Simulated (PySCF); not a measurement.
# NMR shielding calculation, with input and output: C4H8NO (charge −1)

The run: NMR shielding calculation of C4H8NO, charge −1. Method and program: GIAO PBE0/pcSseg-1 NMR shielding, non-relativistic, gas phase (PySCF 2.14.0).

The geometry comes from this level: GFN2-xTB. Figures and captions count atoms from 1; the log counts them from 0 in places.

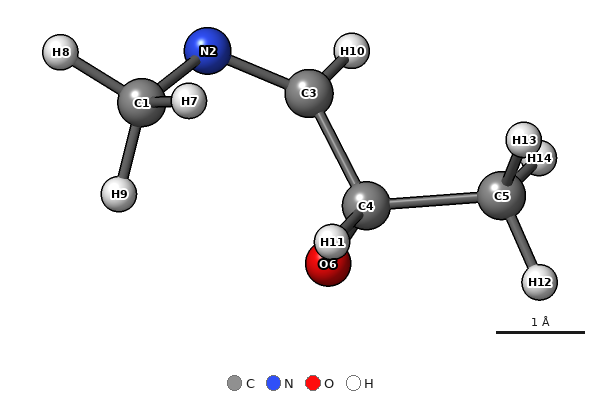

Figure 1. The structure as given in the input (ball-and-stick view, seen at a tilt; atoms are numbered from 1 in the order of the input). Bond lengths as drawn: C–C 1.49 to 1.55 Å, C–H 1.09 to 1.12 Å, C–N 1.29 to 1.44 Å and C–O 1.35 Å.

## Results in brief

```csv
quantity,value
outcome,converged
total energy,−286.804948 hartree
HOMO,0.11 eV
LUMO,5.37 eV
"isotropic shielding, C",23.8 to 157.0 ppm
"isotropic shielding, N",42.0 ppm
"isotropic shielding, O",210.2 ppm
"isotropic shielding, H",25.4 to 31.7 ppm
hardware,"1 CPU thread, shared host"
wall time,15 s
peak memory,0.69 GiB
```

The highest filled orbital lies above zero: either the extra electron isn't bound at this level, or the self-interaction error of the functional lifts the level.

## Input
```
{"job": {"kind": "nmr", "xc": "PBE0", "basis": "pcSseg-1"}, "charge": -1, "multiplicity": 1}
C      2.207337     0.390977    -0.167818
N      1.316561     0.798715     0.890660
C      0.080332     0.449822     0.827006
C     -0.611429    -0.564612    -0.014065
C     -2.062207    -0.167397    -0.392826
O     -0.488131    -1.540390     0.906462
H      1.888719     0.740691    -1.161847
H      3.194799     0.817396     0.043216
H      2.302798    -0.699600    -0.213059
H     -0.515384     0.776788     1.677228
H     -0.073541    -0.776033    -0.977543
H     -2.560184    -1.002001    -0.886542
H     -2.061389     0.695464    -1.062789
H     -2.618957     0.079708     0.509751
```

The first line tells a small driver script what to run in PySCF; the rest is the geometry in Å.

Command:
```bash
OMP_NUM_THREADS=1 python <driver script> task.json out
```

## The program's output
```
coarse grid: 11456 points
cycle   1  E = -286.5456368646  dE =  6.819e-01  |g| = 9.783e-01  |ddm| = 3.198e+00
cycle   2  E = -283.7401910085  dE =  2.805e+00  |g| = 3.027e+00  |ddm| = 1.280e+01
cycle   3  E = -286.6854937483  dE = -2.945e+00  |g| = 5.270e-01  |ddm| = 1.253e+01
cycle   4  E = -286.7390037463  dE = -5.351e-02  |g| = 3.103e-01  |ddm| = 8.426e-01
cycle   5  E = -286.7569472524  dE = -1.794e-02  |g| = 1.019e-01  |ddm| = 2.975e-01
cycle   6  E = -286.7592117930  dE = -2.265e-03  |g| = 2.478e-02  |ddm| = 9.587e-02
cycle   7  E = -286.7593540772  dE = -1.423e-04  |g| = 5.617e-03  |ddm| = 2.815e-02
cycle   8  E = -286.7593598762  dE = -5.799e-06  |g| = 1.753e-03  |ddm| = 5.600e-03
final grid: 110008 points
cycle   9  E = -286.8049111882  dE = -1.484e-05  |g| = 1.325e-02  |ddm| = 3.018e-02
cycle  10  E = -286.8047759748  dE =  1.352e-04  |g| = 2.877e-02  |ddm| = 4.287e-02
cycle  11  E = -286.8049458510  dE = -1.699e-04  |g| = 3.029e-03  |ddm| = 3.416e-02
cycle  12  E = -286.8049479499  dE = -2.099e-06  |g| = 3.276e-04  |ddm| = 3.310e-03
cycle  13  E = -286.8049479623  dE = -1.242e-08  |g| = 2.201e-04  |ddm| = 5.446e-04
cycle  14  E = -286.8049479725  dE = -1.022e-08  |g| = 4.506e-05  |ddm| = 2.287e-04
cycle  15  E = -286.8049479729  dE = -4.081e-10  |g| = 1.482e-05  |ddm| = 4.946e-05
```

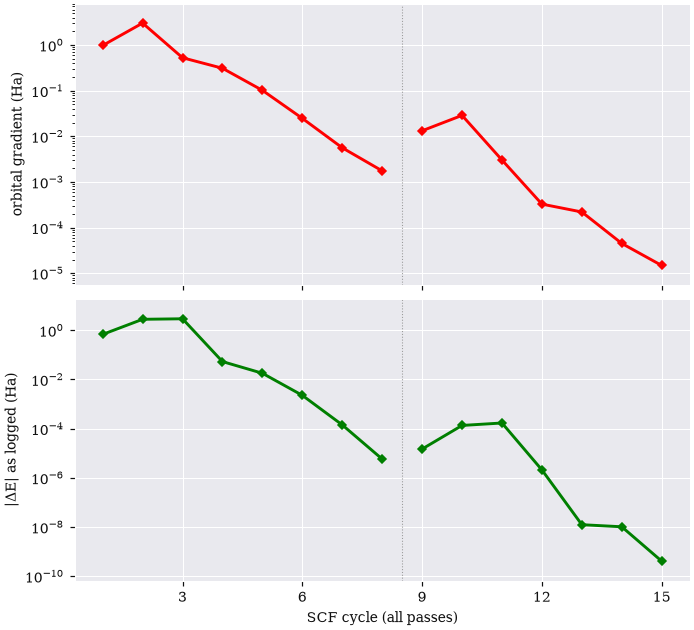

Figure 2. Convergence of the self-consistent field: orbital gradient and size of the energy change against the SCF cycle. The dotted line marks the change from a coarse to the final integration grid. The first 8 cycles use a coarse grid, the final grid takes over at cycle 9, and the field converges after 15 cycles in all.

```
converged SCF energy = -286.8049479729

GIAO shielding tensors (ppm)
atom      isotropic    diamagn.    paramagn.     s11        s22        s33       span
  0 C      148.570     246.977     -98.406    126.047    137.352    182.312     56.264
  1 N       41.969     327.276    -285.307   -139.777      6.906    258.777    398.554
  2 C       23.844     252.535    -228.691    -84.973     68.272     88.232    173.205
  3 C      114.610     238.623    -124.014     82.881    100.241    160.707     77.826
  4 C      156.967     250.614     -93.647    137.209    147.139    186.555     49.346
  5 O      210.247     399.427    -189.179     55.772    245.709    329.261    273.488
  6 H       28.691      31.175      -2.484     24.868     27.890     33.314      8.447
  7 H       28.975      29.806      -0.831     24.952     28.414     33.558      8.606
  8 H       28.203      30.598      -2.395     24.517     27.684     32.407      7.890
  9 H       25.369      32.107      -6.739     21.830     26.122     28.154      6.324
 10 H       26.053      31.092      -5.039     21.256     26.386     30.516      9.261
 11 H       30.996      30.764       0.232     28.060     29.291     35.636      7.576
 12 H       30.994      31.603      -0.609     27.411     28.841     36.730      9.320
 13 H       31.676      31.539       0.137     29.034     30.470     35.525      6.492
```

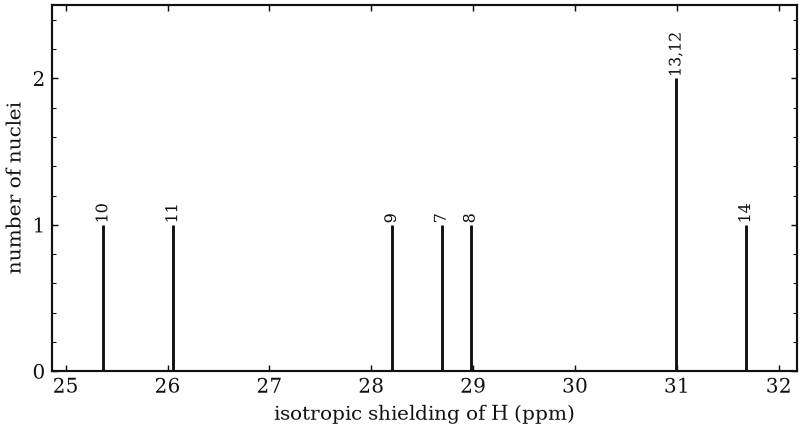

Figure 3. Isotropic shieldings of the hydrogen nuclei in this fixed geometry, labelled by atom number; shielding grows to the right, so chemical shift grows to the left. The least shielded is H10 (25.4 ppm), the most shielded H14 (31.7 ppm).

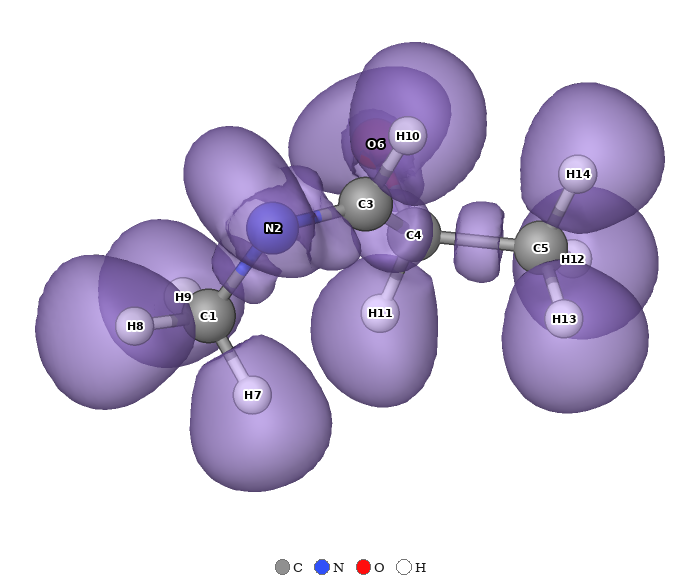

Figure 4. Isosurface of the ELF at 0.75 (purple), seen at an oblique angle. Only the valence region is drawn (cores and ρ < 0.01 e/Å³ removed). Profiles from the grid: C–N (1.29 Å): the ELF peaks at about 0.90 between the atoms (a double or triple bond). C–O (1.35 Å): the ELF peaks at about 0.85 between the atoms (a shared but strongly polarised pair).

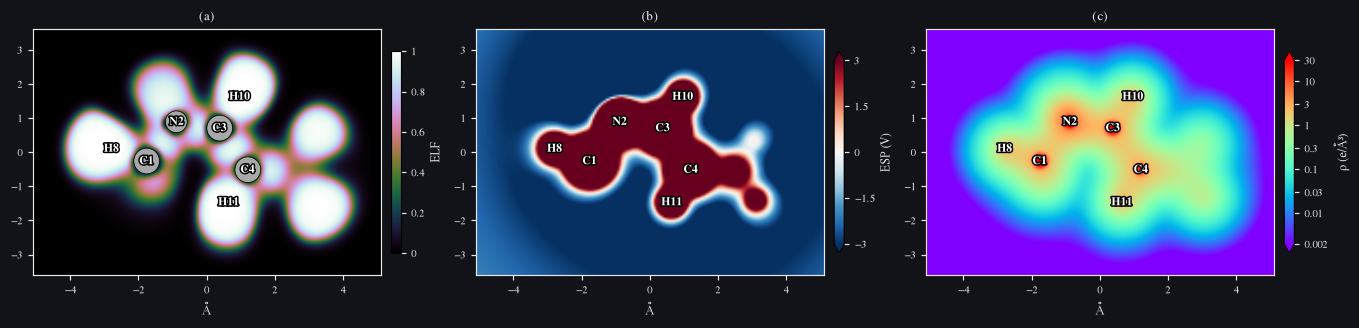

Figure 5. (a) ELF; (b) electrostatic potential; (c) total electron density on the plane of atoms N2, C1 and H8. Grey discs, where drawn, cover atomic cores. C–N (1.44 Å): ρ at the midpoint is about 2 e/Å³; the ELF peaks at about 0.95 between the atoms (localised, shared-pair bonding).

Hardware: one thread of Arm Neoverse V2. The machine was shared with other jobs.
